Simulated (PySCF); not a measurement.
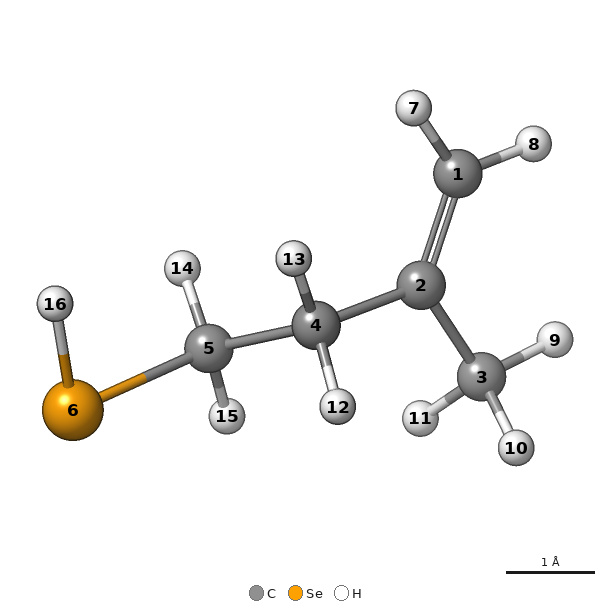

The computed structure is the end point of a PBE0-D3(BJ)/def2-SVP optimisation. No frequency run is at hand to confirm it as a minimum.

List the bonds and their lengths.

```
   bond  length (Å)   order
  C1–C2       1.338  double
  C1–H7       1.094  single
  C1–H8       1.094  single
  C2–C3       1.500  single
  C2–C4       1.508  single
  C3–H9       1.099  single
 C3–H10       1.103  single
 C3–H11       1.103  single
  C4–C5       1.525  single
 C4–H12       1.104  single
 C4–H13       1.101  single
 C5–Se6       1.955  single
 C5–H14       1.099  single
 C5–H15       1.101  single
Se6–H16       1.472  single
```

Timing: the PBE0-D3(BJ)/def2-SVP geometry optimisation behind this (16 atoms in its input) took 96 s (wall time) on one thread (processor not recorded).
